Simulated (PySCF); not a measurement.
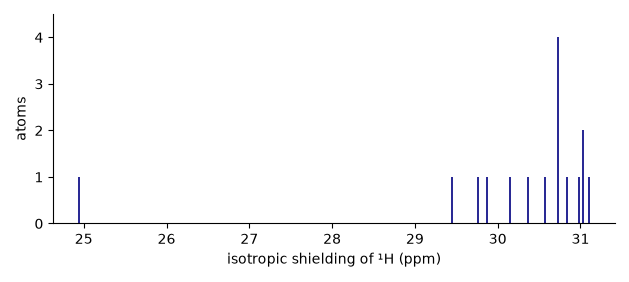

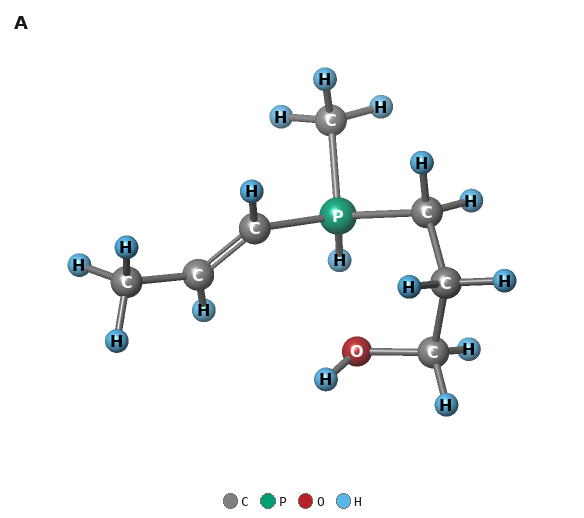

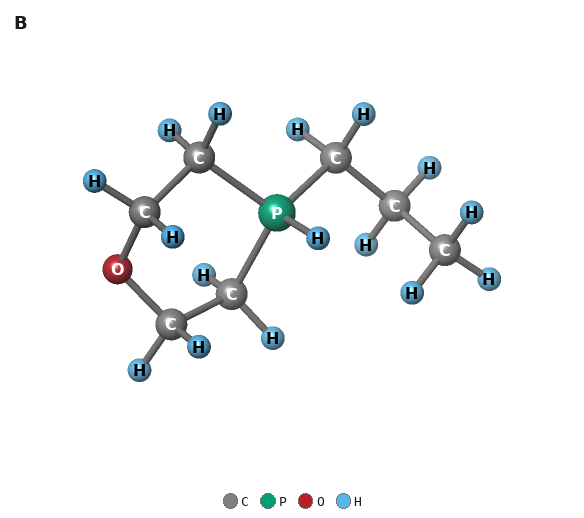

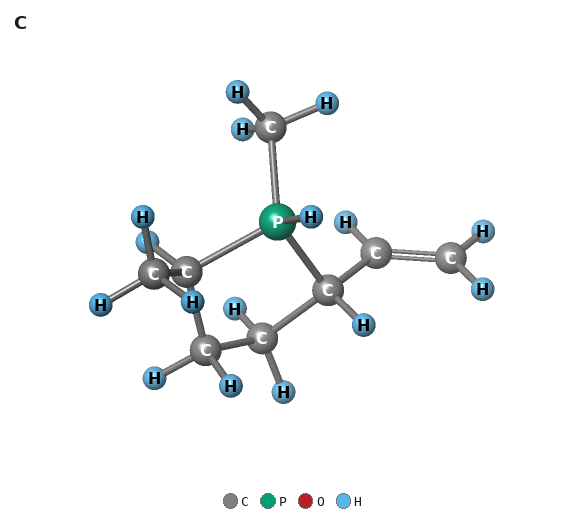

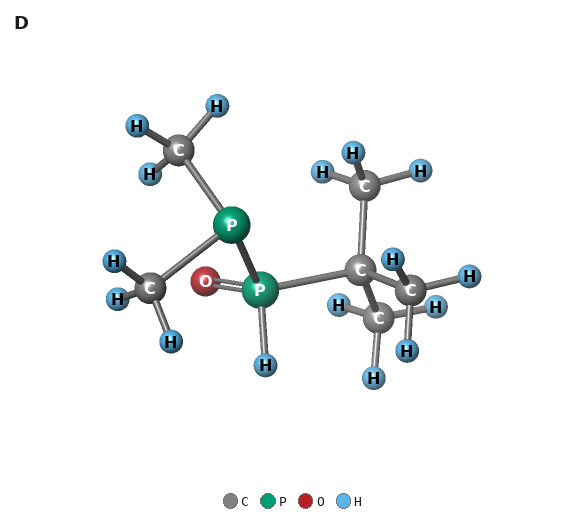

The sticks are computed shieldings of one of the molecules, for one fixed geometry (GFN2-xTB) with near-equal lines merged to their mean. Low shielding means a high chemical shift. Method: GIAO PBE0/pcSseg-1 NMR shielding, non-relativistic, gas phase (PySCF 2.14.0).

### Match the spectrum to a structure.

D, `CP(C)[P@@H](=O)C(C)(C)C`. Its 16 H atoms give lines at 24.94, 29.45, 29.77, 29.87, 30.15, 30.37, 30.57, 30.73 (4 atoms), 30.83, 30.98, 31.03 (2 atoms), 31.10 ppm.

The geometry is semi-empirical. Around P such bond lengths and angles can be off by a tenth of an ångström or more and by several degrees, and values that hang on the shape move with them.

Timing: 4 timed runs behind this (PBE0/pcSseg-1 NMR shielding; inputs of 25 atoms) needed 2.3 to 3.2 min of wall time each, on one thread (processor not recorded).
